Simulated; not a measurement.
**Geometry relaxation, with input and output: OsPt (part 1 of 3)**

- system: OsPt (P1, 20 atoms in the cell)
- method: DFT PBE, scalar-relativistic, plane waves, PAW, no spin polarisation

The structure was built on a prototype by a generator; it need not be a known phase. It belongs to a series of runs on one base structure; here: elements placed on the fcc lattice at random, relaxed further on a centred mesh. Figures and captions count atoms from 1; the log counts them from 0 in places.

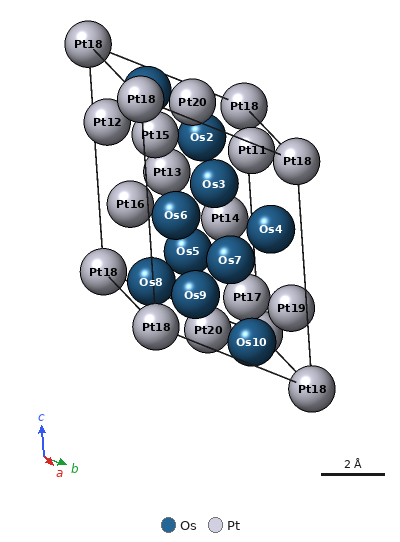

The input geometry (spheres-only view of the cell of the calculation, seen slightly off an axis; atoms are numbered from 1 in the order of the input).

Input file:
```yaml
crystal:
  lattice:
    - [-5.8471762384, 3.9387061306, 1.9575688986]
    - [5.8525930956, 3.947466655, -1.9588393756]
    - [-1.9386767519, -3.9434877493, -5.8319974756]
  atoms:
    - { symbol: Os, position: [0.0425496589, 0.3525783241, 0.9027848338] }
    - { symbol: Os, position: [0.0805494795, 0.6804021502, 0.7964321245] }
    - { symbol: Os, position: [0.6605953838, 0.5554682311, 0.6975008551] }
    - { symbol: Os, position: [0.7004246134, 0.8946007407, 0.5991135623] }
    - { symbol: Os, position: [0.356628026, 0.4507913844, 0.2974248859] }
    - { symbol: Os, position: [0.7525677525, 0.2596504382, 0.4994016912] }
    - { symbol: Os, position: [0.7876424179, 0.5873489953, 0.4024139191] }
    - { symbol: Os, position: [0.4575964087, 0.1628168858, 0.1110718926] }
    - { symbol: Os, position: [0.891031836, 0.3084038114, 0.1983626418] }
    - { symbol: Os, position: [0.9509925093, 0.639536827, 0.0941248803] }
    - { symbol: Pt, position: [0.548020832, 0.8514558074, 0.8966706711] }
    - { symbol: Pt, position: [0.143193833, 0.043511523, 0.7030588599] }
    - { symbol: Pt, position: [0.1916660012, 0.3987443822, 0.5935769552] }
    - { symbol: Pt, position: [0.2431674775, 0.7427979697, 0.4946386592] }
    - { symbol: Pt, position: [0.6077595704, 0.204701314, 0.8045513894] }
    - { symbol: Pt, position: [0.3057550228, 0.1072207662, 0.3991482764] }
    - { symbol: Pt, position: [0.3987440847, 0.8032187405, 0.2017240501] }
    - { symbol: Pt, position: [0.9994087512, 0.9983272244, 0.9982490173] }
    - { symbol: Pt, position: [0.8480320077, 0.9473642548, 0.302652579] }
    - { symbol: Pt, position: [0.5008257746, 0.4988495772, 0.0015571962] }
  symmetry: { detect: false }
basis:
  ecutwfc: 420
kpoints:
  mp_grid: { grid: [4, 4, 4] }
hamiltonian:
  xc: pbe
scf:
  occupations: { method: gaussian, width: 0.1 }
  lower_state_search: "off"
output:
  forces: true
  stress: true
  eigenvalues: true
relax:
  adjacent_minimum: "off"
  f_tol: 0.04
  max_steps: 25
  cell: { stress_tol: 0.3 }
```

Machine: 4 threads of Arm Neoverse V1, 24 GiB of memory available, shared host.

Command:
```bash
dft run input.yaml --threads 4 --pin off --max-ram 9216MiB --backend cpu --events-out ev --progress --plain --runs-dir out
```

The program's output:
```
Engine: dft, aarch64-unknown-linux-gnu
Pseudopotentials: kind: paw
Pseudopotential: Os, paw, valence charge 16, recommended cutoff 420 eV (normal), Os.paw
Pseudopotential: Pt, paw, valence charge 18, recommended cutoff 420 eV (normal), Pt.paw
Functional definition: PBE
  parameter kappa = 0.804
  parameter beta = 0.06672455060314922
  exchange = pbe_x(kappa = kappa, mu = beta*pi^2/3)
  correlation = pbe_c(beta = beta)
Crystal: 20 atoms, lattice volume = 298.975 Å³
Basis set: ecut = 420 eV, 5821 PW (Γ), exchange–correlation on 100×100×100 points (8 copies of the dense FFT grid, shifted against one another)
Bands: 204, of which v1, the nominal top of the filled ones, is band 170 counted from 1 (169 counted from 0)
Symmetry: 1 space group operations
k-points: 36 of 64 (time reversal used)
Non-local potential: Os, projectors of the file, l = 0: 3, l = 1: 2, l = 2: 2, l = 3: 1
Non-local potential: Pt, projectors of the file, l = 0: 3, l = 1: 2, l = 2: 2, l = 3: 1
PAW form: soft (Blöchl's): semilocal exchange-correlation on the pseudo side does not see the compensation charge
PAW one-centre angular grid: Os, 590 points (default); XC on 64 Gauss nodes
PAW one-centre angular grid: Pt, 590 points (default); XC on 64 Gauss nodes
Initial density: superposition of atomic densities (neutral atoms: chi_scale 0, normalization atom), corrected by the library's trained network
Initial wavefunctions: pseudopotential atomic-orbital guess
Functional: x = pbe(κ = 0.804, μ = 0.2195149727645171), c = pbe(β = 0.06672455060314922)
SCF iter   1: F=—  HF=-239073.548507 eV  |F-HF|=—  |Δ(HF+E_count)|=         —  Δρ=8.47e-3  dr2=1.65e-1  ethr=1.77e-3  ⟨swp⟩=5.0  Hψ=23020  notcnv=0  defer=231
preconditioner: auto → Kerker (q_TF=auto, 2.787 Å⁻¹)  [metal: Δε(μ)=0.011 eV  Ē_g=6.770 eV  σ=0.100 eV  W_gap=0.06  n_scr=116 (ndim 8)  ℏωp=28.8 eV  f_vac=0.000  D(μ)=16.54/eV (n_scr^D=158)]
SCF iter   2: F=—  HF=-239073.554913 eV  |F-HF|=—  |Δ(HF+E_count)|=   6.41e-3  Δρ=4.52e-3  dr2=5.02e-2  ethr=4.84e-5  ⟨swp⟩=2.0  Hψ=10190  notcnv=0  defer=254
SCF iter   3: F=—  HF=-239073.554946 eV  |F-HF|=—  |Δ(HF+E_count)|=   3.29e-5  Δρ=5.02e-4  dr2=1.06e-3  ethr=1.48e-5  ⟨swp⟩=2.5  Hψ=9056  notcnv=0  defer=254
SCF iter   4: F=—  HF=-239073.554881 eV  |F-HF|=—  |Δ(HF+E_count)|=   6.50e-5  Δρ=9.90e-5  dr2=8.84e-5  ethr=3.13e-7  ⟨swp⟩=2.4  Hψ=10740  notcnv=0  defer=254
SCF iter   5: F=—  HF=-239073.554457 eV  |F-HF|=—  |Δ(HF+E_count)|=   4.24e-4  Δρ=3.05e-5  dr2=6.55e-6  ethr=2.60e-8  ⟨swp⟩=2.5  Hψ=9039  notcnv=0  defer=254
SCF iter   6: F=—  HF=-239073.554456 eV  |F-HF|=—  |Δ(HF+E_count)|=   6.91e-7  Δρ=7.59e-6  dr2=2.79e-7  ethr=1.93e-9  ⟨swp⟩=2.0  Hψ=9662  notcnv=0  defer=254
SCF iter   7: F=-239073.554456 eV  HF=-239073.554456 eV  |F-HF|=1.62e-8  |Δ(HF+E_count)|=   2.83e-8  Δρ=1.92e-6  dr2=2.29e-8  ethr=2.94e-11  ⟨swp⟩=7.9  Hψ=24562  notcnv=0
SCF 1 converged in 7 iterations: F = -239073.554456 eV  dr2 = 2.29e-8
  greatest PAW one-centre occupation: 1.000 electrons in one spin orbital (limit 2), on the Pt atom at site 14 (counted from 0), in its partial waves of l = 0
relax step   1: F+E_penalty+E_count = -239073.55445607 eV  Δ(F+E_penalty+E_count) = +0.000e0 eV  max|allowed force component| = 2.723e-1 eV/Å  Δτ_max = 0.0000 Å  P = -0.098 GPa  Ω = 298.975 Å³  (7 SCF iters, dr2 threshold 1.00e-7 eV, accepted)
Crystal: 20 atoms, lattice volume = 298.434 Å³
Basis set: ecut = 420 eV, 5803 PW (Γ), exchange–correlation on 100×100×100 points (8 copies of the dense FFT grid, shifted against one another)
Initial density: handed on by an earlier stage of this run
Initial wavefunctions: those handed on with the density
iter 1 solved again at ethr=1.15e-5 eV; its pass at ethr=3.10e-3 eV (dr2=3.91e-2 eV) is discarded
SCF iter   1: F=—  HF=-239073.568225 eV  |F-HF|=—  |Δ(HF+E_count)|=         —  Δρ=4.30e-3  dr2=3.90e-2  ethr=1.15e-5  ⟨swp⟩=2.0  Hψ=35417  notcnv=0
preconditioner: auto → Kerker (q_TF=auto, 2.788 Å⁻¹)  [metal: Δε(μ)=0.004 eV  Ē_g=6.787 eV  σ=0.100 eV  W_gap=0.02  n_scr=114 (ndim 8)  ℏωp=28.8 eV  f_vac=0.000  D(μ)=16.66/eV (n_scr^D=158)]
SCF iter   2: F=—  HF=-239073.564370 eV  |F-HF|=—  |Δ(HF+E_count)|=   3.86e-3  Δρ=2.44e-3  dr2=1.53e-2  ethr=1.15e-5  ⟨swp⟩=1.0  Hψ=7344  notcnv=0
SCF iter   3: F=—  HF=-239073.561944 eV  |F-HF|=—  |Δ(HF+E_count)|=   2.43e-3  Δρ=2.56e-4  dr2=3.39e-4  ethr=4.51e-6  ⟨swp⟩=2.0  Hψ=9799  notcnv=0
SCF iter   4: F=—  HF=-239073.561466 eV  |F-HF|=—  |Δ(HF+E_count)|=   4.77e-4  Δρ=5.13e-5  dr2=1.50e-5  ethr=9.98e-8  ⟨swp⟩=2.2  Hψ=10525  notcnv=0
iter 5 did not close the SCF: its close was put off for the readings that it lacked (scf_convergence_deferred on its scf_iter line)
SCF iter   5: F=-239073.561464 eV  HF=-239073.561465 eV  |F-HF|=8.31e-7  |Δ(HF+E_count)|=   1.68e-6  Δρ=1.30e-5  dr2=1.09e-6  ethr=4.40e-9  ⟨swp⟩=2.2  Hψ=11301  notcnv=0
SCF iter   6: F=-239073.561465 eV  HF=-239073.561465 eV  |F-HF|=2.05e-8  |Δ(HF+E_count)|=   1.32e-7  Δρ=3.11e-6  dr2=3.71e-8  ethr=3.21e-10  ⟨swp⟩=2.3  Hψ=23977  notcnv=0
SCF 2 converged in 6 iterations: F = -239073.561465 eV  dr2 = 3.71e-8
relax step   2: F+E_penalty+E_count = -239073.56146458 eV  Δ(F+E_penalty+E_count) = -7.009e-3 eV  max|allowed force component| = 2.093e-1 eV/Å  Δτ_max = 0.0336 Å  P = +0.464 GPa  Ω = 298.434 Å³  energy of the carried Pulay correction = +2.685e-4 eV  (6 SCF iters, dr2 threshold 2.00e-6 eV, accepted)
Crystal: 20 atoms, lattice volume = 299.023 Å³
Basis set: ecut = 420 eV, 5809 PW (Γ), exchange–correlation on 100×100×100 points (8 copies of the dense FFT grid, shifted against one another)
iter 1 solved again at ethr=2.44e-6 eV; its pass at ethr=3.10e-3 eV (dr2=8.29e-3 eV) is discarded
SCF iter   1: F=—  HF=-239073.584557 eV  |F-HF|=—  |Δ(HF+E_count)|=         —  Δρ=1.84e-3  dr2=8.29e-3  ethr=2.44e-6  ⟨swp⟩=2.1  Hψ=35758  notcnv=0
preconditioner: auto → Kerker (q_TF=auto, 2.787 Å⁻¹)  [metal: Δε(μ)=0.007 eV  Ē_g=6.773 eV  σ=0.100 eV  W_gap=0.04  n_scr=114 (ndim 8)  ℏωp=28.8 eV  f_vac=0.000  D(μ)=16.72/eV (n_scr^D=158)]
SCF iter   2: F=—  HF=-239073.583894 eV  |F-HF|=—  |Δ(HF+E_count)|=   6.63e-4  Δρ=1.03e-3  dr2=3.11e-3  ethr=2.44e-6  ⟨swp⟩=1.0  Hψ=7344  notcnv=0
SCF iter   3: F=—  HF=-239073.583497 eV  |F-HF|=—  |Δ(HF+E_count)|=   3.97e-4  Δρ=1.07e-4  dr2=7.36e-5  ethr=9.16e-7  ⟨swp⟩=2.2  Hψ=11214  notcnv=0
SCF iter   4: F=—  HF=-239073.583074 eV  |F-HF|=—  |Δ(HF+E_count)|=   4.23e-4  Δρ=2.49e-5  dr2=4.89e-6  ethr=2.16e-8  ⟨swp⟩=2.1  Hψ=10576  notcnv=0
iter 5 did not close the SCF: its close was put off for the readings that it lacked (scf_convergence_deferred on its scf_iter line)
SCF iter   5: F=-239073.583074 eV  HF=-239073.583074 eV  |F-HF|=1.37e-7  |Δ(HF+E_count)|=   5.92e-7  Δρ=6.28e-6  dr2=1.96e-7  ethr=1.44e-9  ⟨swp⟩=2.0  Hψ=10574  notcnv=0
SCF iter   6: F=-239073.583074 eV  HF=-239073.583074 eV  |F-HF|=5.59e-9  |Δ(HF+E_count)|=   2.47e-8  Δρ=1.40e-6  dr2=9.00e-9  ethr=5.77e-11  ⟨swp⟩=1.1  Hψ=20238  notcnv=0
SCF 3 converged in 6 iterations: F = -239073.583074 eV  dr2 = 9.00e-9
relax step   3: F+E_penalty+E_count = -239073.58307379 eV  Δ(F+E_penalty+E_count) = -2.161e-2 eV  max|allowed force component| = 1.545e-2 eV/Å  Δτ_max = 0.0139 Å  P = -0.179 GPa  Ω = 299.023 Å³  energy of the carried Pulay correction = -2.409e-5 eV  (6 SCF iters, dr2 threshold 2.00e-6 eV, accepted)
Initial wavefunctions: pseudopotential atomic-orbital guess (no wavefunctions were taken with the density)
iter 1 solved again at ethr=7.43e-8 eV; its pass at ethr=3.10e-3 eV (dr2=2.53e-4 eV) is discarded
SCF iter   1: F=—  HF=-239073.583488 eV  |F-HF|=—  |Δ(HF+E_count)|=         —  Δρ=7.79e-5  dr2=4.63e-7  ethr=7.43e-8  ⟨swp⟩=3.5  Hψ=40524  notcnv=0
preconditioner: auto → Kerker (q_TF=auto, 2.787 Å⁻¹)  [metal: Δε(μ)=0.007 eV  Ē_g=6.772 eV  σ=0.100 eV  W_gap=0.04  n_scr=114 (ndim 8)  ℏωp=28.8 eV  f_vac=0.000  D(μ)=16.70/eV (n_scr^D=158)]
SCF iter   2: F=—  HF=-239073.583102 eV  |F-HF|=—  |Δ(HF+E_count)|=   3.86e-4  Δρ=3.96e-5  dr2=1.20e-7  ethr=1.36e-10  ⟨swp⟩=2.1  Hψ=11955  notcnv=0
iter 3 did not close the SCF: its close was put off for the readings that it lacked (scf_convergence_deferred on its scf_iter line)
SCF iter   3: F=-239073.583111 eV  HF=-239073.583111 eV  |F-HF|=1.40e-9  |Δ(HF+E_count)|=   9.16e-6  Δρ=8.43e-7  dr2=1.02e-9  ethr=3.53e-11  ⟨swp⟩=1.0  Hψ=7344  notcnv=0
iter 4 did not close the SCF: its close was put off for the readings that it lacked (scf_convergence_deferred on its scf_iter line)
SCF iter   4: F=-239073.583111 eV  HF=-239073.583111 eV  |F-HF|=8.73e-11  |Δ(HF+E_count)|=   1.80e-9  Δρ=1.57e-7  dr2=1.77e-10  ethr=1.00e-12  ⟨swp⟩=1.4  Hψ=7416  notcnv=0
iter 5 did not close the SCF: its close was put off for the readings that it lacked (scf_convergence_deferred on its scf_iter line)
SCF iter   5: F=-239073.583111 eV  HF=-239073.583111 eV  |F-HF|=8.73e-11  |Δ(HF+E_count)|=  1.16e-10  Δρ=5.18e-8  dr2=2.32e-11  ethr=1.00e-12  ⟨swp⟩=1.0  Hψ=7344  notcnv=0
iter 6 did not close the SCF: its close was put off for the readings that it lacked (scf_convergence_deferred on its scf_iter line)
SCF iter   6: F=-239073.583111 eV  HF=-239073.583111 eV  |F-HF|=5.82e-11  |Δ(HF+E_count)|=  1.16e-10  Δρ=1.40e-8  dr2=1.69e-12  ethr=1.00e-12  ⟨swp⟩=1.0  Hψ=7344  notcnv=0
SCF iter   7: F=-239073.583111 eV  HF=-239073.583111 eV  |F-HF|=0.00e0  |Δ(HF+E_count)|=  5.82e-11  Δρ=3.74e-9  dr2=7.87e-14  ethr=1.00e-12  ⟨swp⟩=1.0  Hψ=14832  notcnv=0
SCF 4 converged in 7 iterations: F = -239073.583111 eV  dr2 = 7.87e-14
relax step   4: F+E_penalty+E_count = -239073.58311097 eV  Δ(F+E_penalty+E_count) = -3.719e-5 eV  max|allowed force component| = 1.545e-2 eV/Å  Δτ_max = 0.0000 Å  P = -0.179 GPa  Ω = 299.023 Å³  stress off target by 2.43e-1 GPa  SCF on the basis re-selected at this cell (its energy is not comparable with the rows above)  (7 SCF iters)
```

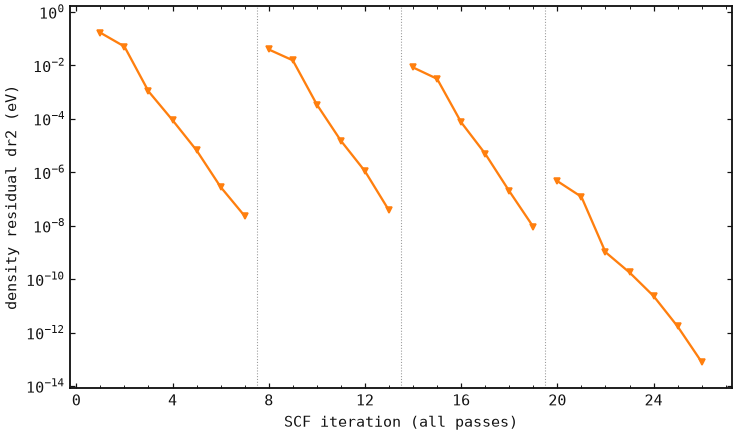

Convergence of the self-consistent field: density residual dr2 against the SCF iteration. The dotted lines part the SCF passes of the relaxation: geometry steps, rejected trials and re-solves on a re-selected basis. The passes take 7, 6, 6 and 7 iterations.

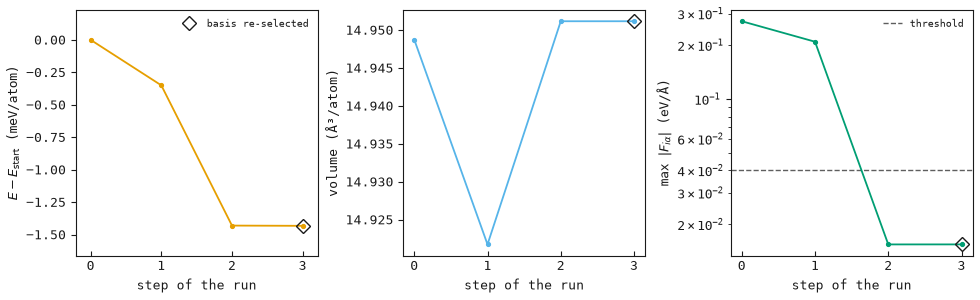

Progress of the relaxation, step by step (the first geometry is step 0 here and step 1 in the log).

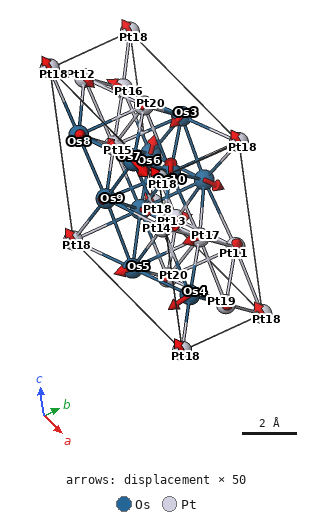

The starting structure with the displacements (without the part carried along by the change of the cell) as red arrows, magnified 50 times (ball-and-stick view of the cell of the calculation, set on other vectors, seen slightly off an axis). After 2 geometry steps the energy has fallen by 1.4 meV per atom. The largest force component goes from 0.27 to 0.015 eV/Å. The pressure goes from −0.10 to −0.18 GPa. The atom that moves furthest relative to the cell is Os7 (0.024 Å). Largest moves by element: Os 0.024 Å, Pt 0.019 Å. The drawn cell changes at constant volume: a 7.301 → 7.303 Å (0.0 %), b 7.302 → 7.315 Å (+0.2 %), c 7.317 → 7.314 Å (0.0 %), α 107.0° → 106.9°, β 106.8° → 106.5°, γ 114.6° → 115.0°. Among the contacts that change: Pt14–Pt16 2.839 → 2.810 Å, Os2–Pt11 2.866 → 2.837 Å, Os7–Os9 2.676 → 2.703 Å, Os3–Pt11 2.805 → 2.832 Å. The space group stays P1 (No. 1). A last SCF at the same geometry on a re-selected plane-wave basis shifts the energy by next to nothing (0.0 meV per atom). (Atoms are counted from 1 in the order of the input.)

```
basis re-selected at this cell: Δ(F+E_penalty+E_count) = -3.719e-5 eV, ΔP = -0.000 GPa vs the last step (what re-selecting the basis moved, of the pressure what is left beyond the Pulay correction that the steps carried, after the strain that the cell walked since its last selection, with what the two solves' SCF thresholds leave and, on support functions, any second-order correction that the steps lacked; it is no measure of the basis error at this ecutwfc). This SCF's stress stands 2.43e-1 GPa from its target on what of the cell is left free (relax.cell.stress_tol is 3.00e-1 GPa) and its largest allowed force component is 1.55e-2 eV/Å (relax.f_tol is 4.00e-2 eV/Å): within both
SCF converged after 7 iterations
Free energy (F): -239073.583111 eV
Harris-Foulkes:  -239073.583111 eV  (|F-HF|=0.00e0)
Internal energy: -239073.499629 eV  (E = F + TS)
E sigma→0 (E₀):  -239073.541370 eV
Entropy (-TS):   -0.083482 eV (-4.174 meV/atom)
Fermi energy:    24.035803 eV
--- Per-component energies (eV) ---
  E_band       = -2189.103337
  E_kinetic    = 11992.544347
  E_local      = -23220.430717  (includes V_loc(G=0)·N_el)
  E_nonlocal   = 1965.429265
  E_hartree    = 8958.886149
  E_xc         = -5285.549143
  E_vxc        = -5869.902703  (∫ρ·V_xc dr)
  E_paw        = -184653.198082  (= ΣΔE_a)
  E_vpaw       = -4974.517120  (= ΣTr[D̂ρ^β])
  E_aug_tail   = 0.001293  (compensation charges beyond the density's cutoff)
  E_ewald      = -48831.182741
  E_smearing   = -0.083482  (= −TS)
  E_closure    = 0.000000  (closes the sum)
  Σ components = -239073.583111   (vs F -239073.583111, Δ=0.00e0)
--- Forces (eV/Å), atoms counted from 1 ---
  atom   1  Os    -0.00035084    -0.01082338    -0.00984373
  atom   2  Os    -0.01354990    -0.01170476     0.01084786
  atom   3  Os    -0.00805061    -0.00538358    -0.00442210
  atom   4  Os     0.00320218     0.00436185     0.01284110
  atom   5  Os     0.01089032     0.00856301     0.00145934
  atom   6  Os     0.01175935     0.00295806    -0.00552578
  atom   7  Os    -0.00313580    -0.00259063     0.00055999
  atom   8  Os    -0.00881914     0.00641627     0.00621967
  atom   9  Os     0.00106091     0.00649013     0.00915303
  atom  10  Os     0.00891985    -0.01350147     0.00579364
  atom  11  Pt     0.00783688    -0.00637629    -0.00548281
  atom  12  Pt     0.00860320    -0.01183468     0.01034811
  atom  13  Pt    -0.00250737     0.00674413    -0.00420362
  atom  14  Pt     0.00180090    -0.00128664    -0.00425612
  atom  15  Pt    -0.00104854     0.00937733    -0.00766465
  atom  16  Pt    -0.00454976     0.00695851     0.00354077
  atom  17  Pt    -0.00556143     0.00382233    -0.00837328
  atom  18  Pt     0.00789142     0.00360405    -0.01545361
  atom  19  Pt    -0.00838661    -0.00008826    -0.00278470
  atom  20  Pt    -0.00600500     0.00429400     0.00724691
  max |Σ_I F_I| component: 1.90e-8 eV/Å
--- Stress (GPa, compression-positive) ---
       -0.170569      -0.019804      -0.000183
       -0.019804      -0.218418       0.042375
       -0.000183       0.042375      -0.149268
  P = ⅓ Tr σ = -0.1794 GPa (-1.794 kbar)
--- Band table (eV; the first three rows and the last of 36) ---
```

The PBE cell relaxation behind this (20 atoms in its input) took 6.6 min on 4 threads of Arm Neoverse V1. The machine was shared with other jobs. The program was a development build.
